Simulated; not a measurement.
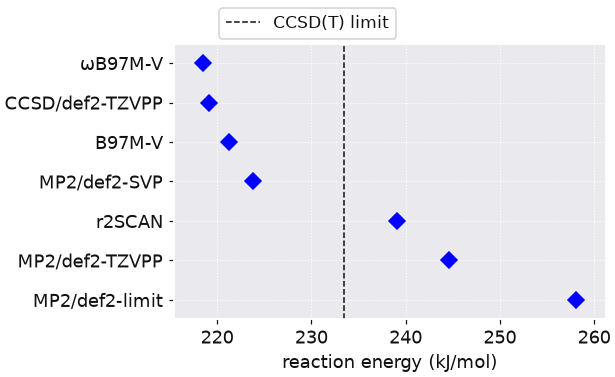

Electronic reaction energy of SiH₂SIF (F[SiH](S)I) → HI (I) + SiHSF (F[Si]S) [singlet] (SMILES in brackets) at several levels (functionals in def2-TZVPP unless a basis is named), isolated molecules at PBE0-D4 triple-zeta geometries, minima by their frequencies, no zero-point or thermal terms. The line is frozen-core CCSD(T) at the basis limit (MP2 extrapolated from triple and quadruple zeta, plus CCSD(T) less MP2 in a smaller set). No dispersion term is added to r2SCAN. The distance of CCSD/def2-TZVPP, MP2/def2-SVP and MP2/def2-TZVPP to the limit includes basis error. Core potentials past Kr. The limit lies 13.5 kJ/mol from CCSD(T)/def2-TZVPP, so the line itself is uncertain by a part of that.

### What do zero-point energy and temperature add?

Zero-point change −13.6 kJ/mol; at 298.15 K and 1 bar the CCSD(T) limit plus thermal terms gives an enthalpy of reaction of 223.5 and a free energy of 180.4 kJ/mol (harmonic PBE0-D4 modes, ideal gas).

### What range do the values span, the line included?

From 218.5 kJ/mol (ωB97M-V) to 258.1 kJ/mol (MP2/def2-limit).

Note: outer-core shells are correlated without core-valence functions, which makes the correlated values less sure; spin-orbit coupling is left out, and with I it can shift these values.
